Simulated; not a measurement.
**Run report: AlSiH$_{6}$ClO$_{2}$, geometry relaxation**

AlSiH$_{6}$ClO$_{2}$, computed with RHF/6-31G*.

The input holds or restrains some coordinates. It belongs to a series of runs on one base structure; here: pulled along the bonds that form and break, towards end B. Figures and captions count atoms from 1; the log counts them from 0 in places.

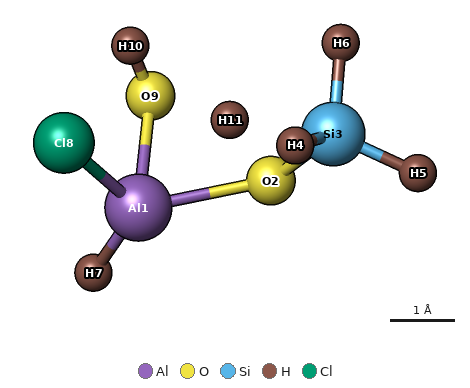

Fig. 1: The structure as given in the input (ball-and-stick view, seen at a tilt; atoms are numbered from 1 in the order of the input). Sticks mark near contacts.

**The input**
```yaml
crystal:
  periodic: [false, false, false]
  atoms:
    - { symbol: Al, position_ang: [0.0, 0.0, 0.0] }
    - { symbol: O, position_ang: [0.0, 0.0, 2.13] }
    - { symbol: Si, position_ang: [-1.3147, -0.4067, 3.0936] }
    - { symbol: H, position_ang: [-2.239, -1.2403, 2.3304] }
    - { symbol: H, position_ang: [-0.8506, -1.1432, 4.2657] }
    - { symbol: H, position_ang: [-1.9987, 0.8095, 3.5233] }
    - { symbol: H, position_ang: [1.351, 0.0, -0.78] }
    - { symbol: Cl, position_ang: [-1.9312, 0.0, -1.115] }
    - { symbol: O, position_ang: [-0.2602, 1.9567, 0.6559] }
    - { symbol: H, position_ang: [-1.1988, 2.262, 0.4419] }
    - { symbol: H, position_ang: [-0.1644, 1.2362, 1.7601] }
basis:
  gaussian: { orbitals: "6-31G*" }
hamiltonian:
  xc: hf
relax:
  f_tol: 0.15
  max_steps: 25
  restrain:
    - { distance: [0, 8], at: 1.78, k: 30.0 }
    - { distance: [10, 1], at: 1.01, k: 30.0 }
    - { distance: [0, 1], at: 2.98, k: 30.0 }
    - { distance: [10, 8], at: 2.21, k: 30.0 }
```

Run as:
```bash
dft run input.yaml --threads 2 --pin off --max-ram 3072MiB --backend cpu --events-out ev --progress --plain --runs-dir out
```

**Log**
```
The last accepted step is kept in [file] (removed where the run ends without a failure and the disk answers)
Engine: dft, aarch64-unknown-linux-gnu
Functional definition: HF
  exchange = exact_x
  correlation = 0
1013 factors; integrals over basis functions are off by at most 6.6e-4 eV
mean field evaluation 1: about -31115.3454 eV, gradient 4.3e1 eV
mean field evaluation 2: about -31115.4131 eV, gradient 4.3e1 eV
mean field evaluation 4: about -31119.4014 eV, gradient 3.2e0 eV
mean field evaluation 8: about -31119.4470 eV, gradient 1.2e-1 eV
mean field -31119.44703923 eV, -1143.6185851729 hartree, gradient 1.2e-5 eV, S^2 0.000000; 0 other end points of the search recorded, 0 dependent functions left out
the calculation of the forces begins
reference -31119.44703923 eV, -1143.6185851729 hartree; 33, 33 occupied and 66, 66 virtual orbitals, 1013 factors
relax step   1: F+E_penalty+E_count = -31119.44703923 eV  Δ(F+E_penalty+E_count) = +0.000e0 eV  max|allowed force component| = 3.405e0 eV/Å  E_restraint = 25.28569812 eV  max|allowed force component, restraints' pulls added| = 2.430e1 eV/Å  Δτ_max = 0.0000 Å  (37 SCF iters, accepted)
  distance Al 0 - O 8 = 2.0800 Å
  distance H 10 - O 1 = 1.3008 Å
  distance Al 0 - O 1 = 2.1300 Å
  distance H 10 - O 8 = 1.3220 Å
these checks for a lower state are left out or cut short: starts, cluster_reference, orbital_swaps, neighbouring_geometries, increment
1013 factors; integrals over basis functions are off by at most 5.3e-4 eV
mean field evaluation 16: about -31119.5430 eV, gradient 3.0e-3 eV
mean field -31119.54300349 eV, -1143.6221117944 hartree, gradient 2.8e-5 eV, S^2 0.000000; 0 other end points of the search recorded, 0 dependent functions left out
[... from here on the field's lines of each further geometry are left out, up to the last ...]
relax step   2: F+E_penalty+E_count = -31119.54300349 eV  Δ(F+E_penalty+E_count) = -9.596e-2 eV  max|allowed force component| = 4.117e0 eV/Å  E_restraint = 10.30480234 eV  max|allowed force component, restraints' pulls added| = 1.710e1 eV/Å  Δτ_max = 0.1949 Å  (32 SCF iters, accepted)
relax step   3: F+E_penalty+E_count = -31120.20625574 eV  Δ(F+E_penalty+E_count) = -6.633e-1 eV  max|allowed force component| = 3.906e0 eV/Å  E_restraint = 2.75768109 eV  max|allowed force component, restraints' pulls added| = 7.804e0 eV/Å  Δτ_max = 0.1948 Å  (31 SCF iters, accepted)
relax step   4: F+E_penalty+E_count = -31120.54112309 eV  Δ(F+E_penalty+E_count) = -3.349e-1 eV  max|allowed force component| = 2.125e0 eV/Å  E_restraint = 0.23082042 eV  max|allowed force component, restraints' pulls added| = 2.472e0 eV/Å  Δτ_max = 0.1910 Å  (31 SCF iters, accepted)
relax step   5: F+E_penalty+E_count = -31120.80875284 eV  Δ(F+E_penalty+E_count) = -2.676e-1 eV  max|allowed force component| = 2.300e0 eV/Å  E_restraint = 0.01088690 eV  max|allowed force component, restraints' pulls added| = 1.855e0 eV/Å  Δτ_max = 0.1948 Å  (32 SCF iters, accepted)
relax step   6: F+E_penalty+E_count = -31120.92750729 eV  Δ(F+E_penalty+E_count) = -1.188e-1 eV  max|allowed force component| = 1.295e0 eV/Å  E_restraint = 0.03605624 eV  max|allowed force component, restraints' pulls added| = 2.870e-1 eV/Å  Δτ_max = 0.1998 Å  (32 SCF iters, accepted)
relax step   7: F+E_penalty+E_count = -31120.94910608 eV  Δ(F+E_penalty+E_count) = -2.160e-2 eV  max|allowed force component| = 1.326e0 eV/Å  E_restraint = 0.03678993 eV  max|allowed force component, restraints' pulls added| = 5.034e-1 eV/Å  Δτ_max = 0.0687 Å  (33 SCF iters, accepted)
relax step   8: F+E_penalty+E_count = -31120.96378376 eV  Δ(F+E_penalty+E_count) = -1.468e-2 eV  max|allowed force component| = 1.353e0 eV/Å  E_restraint = 0.03991119 eV  max|allowed force component, restraints' pulls added| = 3.032e-1 eV/Å  Δτ_max = 0.1587 Å  (32 SCF iters, accepted)
the calculation of the forces begins
reference -31120.98251705 eV, -1143.6750129419 hartree; 33, 33 occupied and 66, 66 virtual orbitals, 1013 factors
relax step   9: F+E_penalty+E_count = -31120.98251705 eV  Δ(F+E_penalty+E_count) = -1.873e-2 eV  max|allowed force component| = 1.177e0 eV/Å  E_restraint = 0.04181934 eV  max|allowed force component, restraints' pulls added| = 1.442e-1 eV/Å  Δτ_max = 0.1735 Å  (31 SCF iters, accepted)
```

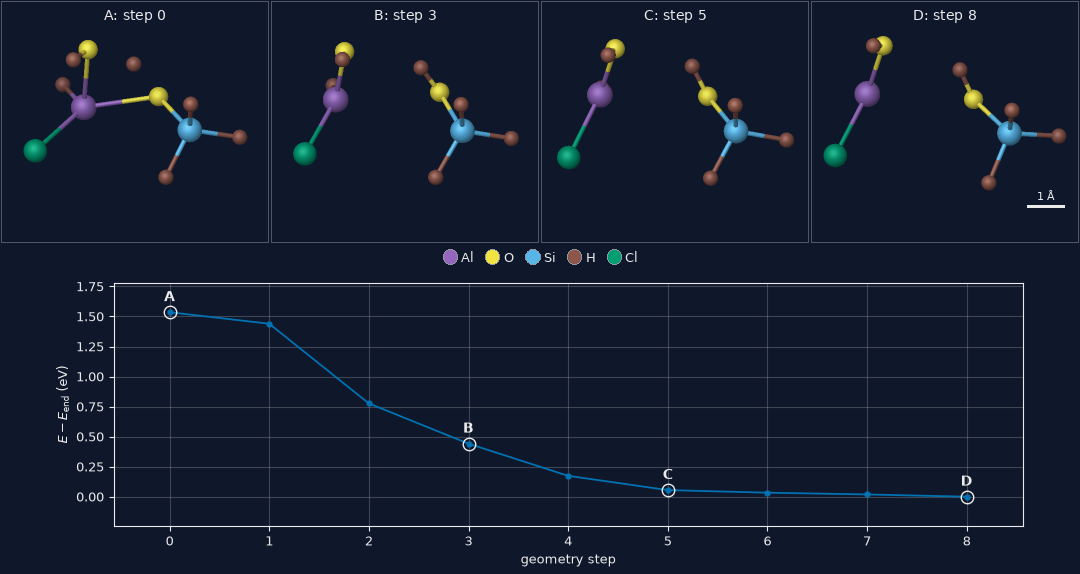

Fig. 2: Frames of the restrained relaxation (ball-and-stick view, seen at a tilt) above the curves, on which the letters mark them (the first geometry is step 0 here and step 1 in the log).

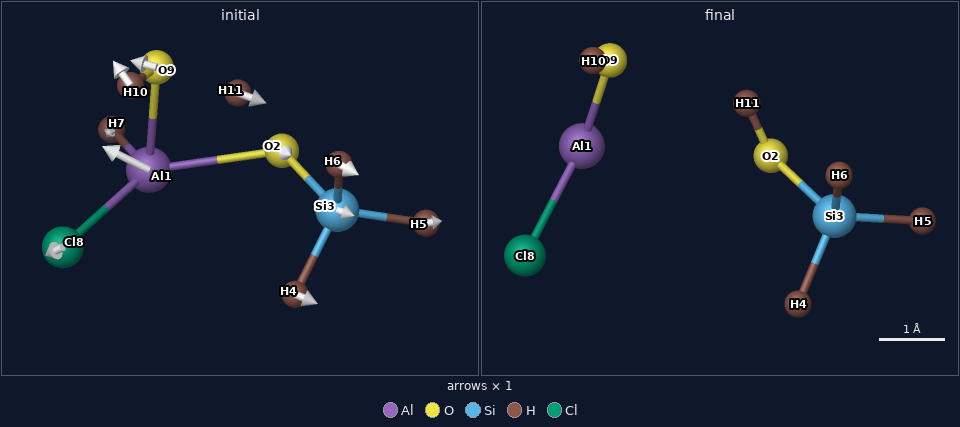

Fig. 3: Before (left) and after (right) the restrained relaxation, at one scale (ball-and-stick view, seen at a tilt). The white arrows give the displacements, at true length. The atom that moves furthest after the best rigid fit is Al1 (0.83 Å). By element the largest moves are Al 0.83 Å, H 0.48 Å, O 0.44 Å, Cl 0.40 Å, Si 0.29 Å. Among the contacts that change: Al1–O2 2.130 → 2.968 Å, Al1–O9 2.080 → 1.745 Å, O2–H11 1.301 → 0.973 Å, Al1–Cl8 2.230 → 2.106 Å. New bonds form: O2–H11 (1.30 → 0.97 Å). Bonds break: Al1–O2 (2.13 → 2.97 Å). Among the angles that change: Cl8–Al1–O9 92.8° → 116.5°, H7–Al1–O9 105.4° → 121.6°, Al1–O9–H10 109.5° → 120.7°. The energy falls by 1.535 eV in 8 geometry steps. Largest force component: 3.4 eV/Å at the start, 1.2 eV/Å at the end. (Atoms are counted from 1 in the order of the input.)

```
  distance Al 0 - O 8 = 1.7445 Å
  distance H 10 - O 1 = 0.9729 Å
  distance Al 0 - O 1 = 2.9680 Å
  distance H 10 - O 8 = 2.2072 Å
1013 factors; integrals over basis functions are off by at most 5.1e-4 eV
mean field -31120.98251705 eV, -1143.6750129419 hartree, gradient 1.6e-5 eV, S^2 0.000000; 1 other end points of the search recorded, 0 dependent functions left out
the calculation of the forces begins
reference -31120.98251705 eV, -1143.6750129419 hartree; 33, 33 occupied and 66, 66 virtual orbitals, 1013 factors
Total energy: -31120.98251705 eV, -1143.6750129419 hartree
Atom 0 at    -0.039376     0.553430    -0.608745 Å, force    -0.010272     0.813496     0.823279 eV/Å
Atom 1 at    -0.217956     0.024241     2.306246 Å, force    -0.062583     1.177083    -0.551784 eV/Å
Atom 2 at    -1.389333    -0.501852     3.358301 Å, force     0.064139     0.038815     0.026178 eV/Å
Atom 3 at    -2.290772    -1.435502     2.665159 Å, force     0.009131    -0.007155     0.016472 eV/Å
Atom 4 at    -0.767218    -1.179031     4.508272 Å, force    -0.021985     0.001039    -0.025289 eV/Å
Atom 5 at    -2.154590     0.670477     3.830356 Å, force    -0.019468    -0.041509     0.014324 eV/Å
Atom 6 at     1.334351    -0.123480    -0.889429 Å, force     0.021412     0.003803     0.001934 eV/Å
Atom 7 at    -1.820901    -0.183144    -1.455808 Å, force    -0.065592    -0.020026    -0.018125 eV/Å
Atom 8 at    -0.151632     2.075631     0.236050 Å, force     0.123309    -0.941645    -0.434940 eV/Å
Atom 9 at    -0.943631     2.589704     0.201333 Å, force    -0.080105     0.072981    -0.036740 eV/Å
Atom 10 at    -0.165541     0.983729     2.154164 Å, force     0.042014    -1.096881     0.184690 eV/Å
Dipole moment:    -0.107378     0.315842     0.223743 e Å
```

**Trajectory as extended XYZ (Å, eV, eV/Å), 9 frames, from step=1 to step=9**
```
11
Properties=species:S:1:pos:R:3:forces:R:3 step=1 energy=-31119.44704
Al    0.0000    0.0000    0.0000   -1.1774   3.4053   1.4172
O     0.0000    0.0000    2.1300   -1.1986   1.1261  -2.4668
Si   -1.3147   -0.4067    3.0936    0.7369  -0.2400  -0.0434
H    -2.2390   -1.2403    2.3304   -0.1954  -0.1513  -0.1499
H    -0.8506   -1.1432    4.2657    0.0655  -0.1097   0.1820
H    -1.9987    0.8095    3.5233   -0.1154   0.2738   0.0196
H     1.3510    0.0000   -0.7800    0.0167  -0.7200   0.2227
Cl   -1.9312    0.0000   -1.1150    1.0657  -0.6796   0.8197
O    -0.2602    1.9567    0.6559   -2.0213  -2.0642   0.7909
H    -1.1988    2.2620    0.4419    2.6705  -0.8055   0.7491
H    -0.1644    1.2362    1.7601    0.1526  -0.0349  -1.5412
11
Properties=species:S:1:pos:R:3:forces:R:3 step=2 energy=-31119.54300
Al   -0.0188    0.1170   -0.1547   -1.2382   4.1167   1.2688
O     0.0092    0.0414    2.2779   -0.5793   3.7078  -3.4698
Si   -1.3320   -0.4154    3.1177   -0.0173  -0.0799   0.7126
H    -2.2408   -1.2429    2.3269   -0.0921  -0.1291  -0.1993
H    -0.8511   -1.1475    4.2740   -0.0772  -0.3177   0.3793
H    -2.0032    0.8134    3.5258   -0.3326   0.1861   0.1219
H     1.3626   -0.0100   -0.7868    0.4833  -0.7857  -0.0273
Cl   -1.9335   -0.0094   -1.1165    0.3406  -0.8511   0.2444
O    -0.2654    1.9498    0.5030   -0.9883  -2.2062   0.2513
H    -1.1910    2.2618    0.4399    1.5594  -0.4618  -0.1156
H    -0.1425    1.1160    1.8987    0.9416  -3.1790   0.8337
11
Properties=species:S:1:pos:R:3:forces:R:3 step=3 energy=-31120.20626
Al   -0.0430    0.2253   -0.2802   -0.5229   3.9062   1.0002
O     0.0126    0.0880    2.3758    0.3406   0.9396  -2.2215
Si   -1.3393   -0.4160    3.1334   -0.5452  -0.2162   1.0557
H    -2.2400   -1.2436    2.3240    0.0495  -0.0517  -0.1954
H    -0.8536   -1.1535    4.2802   -0.1531  -0.4020   0.4422
H    -2.0104    0.8154    3.5286   -0.4610   0.1633   0.1807
H     1.3717   -0.0219   -0.7880    0.4528  -0.7607  -0.0501
Cl   -1.9375   -0.0239   -1.1195   -0.4683  -1.0129  -0.2465
O    -0.2721    1.9458    0.3704   -0.2863  -1.8520   0.1137
H    -1.1825    2.2585    0.4291    0.9102  -0.2747  -0.3146
H    -0.1125    0.9999    2.0522    0.6838  -0.4389   0.2356
11
Properties=species:S:1:pos:R:3:forces:R:3 step=4 energy=-31120.54112
Al   -0.0596    0.3607   -0.4138    0.0623   2.1247   0.5332
O     0.0279    0.0677    2.4589    0.3519   0.8331  -1.6813
Si   -1.3538   -0.4249    3.1707   -0.3607  -0.2396   0.6582
H    -2.2353   -1.2433    2.3206    0.0784   0.0165  -0.0611
H    -0.8678   -1.1771    4.3057   -0.3067  -0.4185   0.5536
H    -2.0315    0.8173    3.5388   -0.4297   0.0687   0.2174
H     1.3858   -0.0522   -0.7892   -0.0232  -0.4649  -0.0323
Cl   -1.9665   -0.0721   -1.1404   -0.3836  -0.8307  -0.2765
O    -0.2744    1.9612    0.2742    0.1557  -0.9203   0.3135
H    -1.1684    2.2572    0.4093    0.2539   0.0467  -0.2473
H    -0.0630    0.9797    2.1712    0.6016  -0.2158   0.0226
11
Properties=species:S:1:pos:R:3:forces:R:3 step=5 energy=-31120.80875
Al   -0.0686    0.5039   -0.5457   -0.2069   0.9170   1.1200
O     0.0260    0.0223    2.3974   -0.2726   2.2997  -0.6469
Si   -1.3439   -0.4334    3.2115    0.0095  -0.1728  -0.0473
H    -2.2356   -1.2391    2.3586    0.0674  -0.0270   0.0099
H    -0.9179   -1.2215    4.3681   -0.1525  -0.0552   0.2232
H    -2.0718    0.7928    3.5884   -0.0195  -0.0208   0.1689
H     1.3565   -0.1177   -0.7950   -0.3271   0.0661  -0.1419
Cl   -1.9596   -0.2271   -1.2064    0.4159  -0.0238  -0.0333
O    -0.2667    2.0175    0.3310   -0.3888  -0.8516  -0.6783
H    -1.1576    2.3691    0.3346    0.5572  -0.0799   0.0003
H     0.0326    1.0076    2.2635    0.3172  -2.0518   0.0252
11
Properties=species:S:1:pos:R:3:forces:R:3 step=6 energy=-31120.92751
Al   -0.0825    0.5453   -0.5268    0.0306   0.6980   0.5814
O    -0.0121   -0.0239    2.3862    0.1109   1.2948  -0.8189
Si   -1.3538   -0.4441    3.2671   -0.0183   0.0887   0.0389
H    -2.2696   -1.2696    2.4588    0.0850  -0.0021  -0.0045
H    -0.9431   -1.2012    4.4604   -0.0179   0.0352  -0.0206
H    -2.0589    0.7953    3.6485   -0.0229  -0.0286   0.0897
H     1.3156   -0.0864   -0.8237   -0.0536   0.0819   0.0312
Cl   -1.8471   -0.2374   -1.3711   -0.0413  -0.0527   0.0047
O    -0.2916    2.0590    0.3159    0.0848  -1.0075  -0.4079
H    -1.1702    2.4154    0.3215    0.0608   0.1297   0.0398
H     0.1066    0.9217    2.1692   -0.2181  -1.2374   0.4663
11
Properties=species:S:1:pos:R:3:forces:R:3 step=7 energy=-31120.94911
Al   -0.0783    0.5333   -0.5566   -0.0410   0.8331   0.8619
O    -0.0578    0.0027    2.3566    0.1389   1.2395  -0.5100
Si   -1.3628   -0.4462    3.2801    0.0093   0.1204  -0.0204
H    -2.2769   -1.2776    2.4786    0.0498  -0.0081   0.0053
H    -0.9267   -1.2072    4.4619    0.0239   0.0188  -0.0239
H    -2.0715    0.7783    3.7027   -0.0257  -0.0332   0.0576
H     1.3180   -0.0725   -0.8754    0.0540   0.0031  -0.0029
Cl   -1.8388   -0.2562   -1.4007   -0.0551  -0.0308  -0.0086
O    -0.2696    2.0281    0.3312   -0.0288  -0.8780  -0.6221
H    -1.1287    2.4314    0.3051    0.1285   0.0613   0.0589
H     0.0865    0.9601    2.2224   -0.2539  -1.3261   0.2040
11
Properties=species:S:1:pos:R:3:forces:R:3 step=8 energy=-31120.96378
Al   -0.0240    0.5485   -0.5950   -0.2518   0.8149   0.9121
O    -0.1594   -0.0199    2.3133    0.2193   1.3533  -0.4526
Si   -1.3987   -0.4568    3.3204   -0.0821  -0.3032  -0.0113
H    -2.3214   -1.3252    2.5732   -0.0344  -0.0053   0.0380
H    -0.8657   -1.2006    4.4718   -0.0086   0.0245   0.0522
H    -2.1247    0.7369    3.7916    0.0419   0.0597  -0.0009
H     1.3717   -0.0213   -0.9957   -0.0082   0.0300   0.0527
Cl   -1.8166   -0.2909   -1.3199   -0.0150  -0.0435  -0.0707
O    -0.2238    2.0344    0.3016    0.2482  -0.7846  -0.5947
H    -1.0267    2.5325    0.2374    0.0165  -0.0462   0.0213
H    -0.0173    0.9366    2.2072   -0.1257  -1.0996   0.0538
11
Properties=species:S:1:pos:R:3:forces:R:3 step=9 energy=-31120.98252
Al   -0.0394    0.5534   -0.6087   -0.0103   0.8135   0.8233
O    -0.2180    0.0242    2.3062   -0.0626   1.1771  -0.5518
Si   -1.3893   -0.5019    3.3583    0.0641   0.0388   0.0262
H    -2.2908   -1.4355    2.6652    0.0091  -0.0072   0.0165
H    -0.7672   -1.1790    4.5083   -0.0220   0.0010  -0.0253
H    -2.1546    0.6705    3.8304   -0.0195  -0.0415   0.0143
H     1.3344   -0.1235   -0.8894    0.0214   0.0038   0.0019
Cl   -1.8209   -0.1831   -1.4558   -0.0656  -0.0200  -0.0181
O    -0.1516    2.0756    0.2361    0.1233  -0.9416  -0.4349
H    -0.9436    2.5897    0.2013   -0.0801   0.0730  -0.0367
H    -0.1655    0.9837    2.1542    0.0420  -1.0969   0.1847
```

**Summary**

- outcome: converged under the restraints of the input
- total energy: −31120.9825 eV
- mean-field energy: −31120.9825 eV
- largest force (length of the vector) at the end, held atoms and coordinates included: 1.302 eV/Å
- hardware: 2 threads of Arm Neoverse V1, 24 GiB of memory available, shared host
- wall time: 18 s (CPU time 34 s)
- peak memory: 0.2 GiB
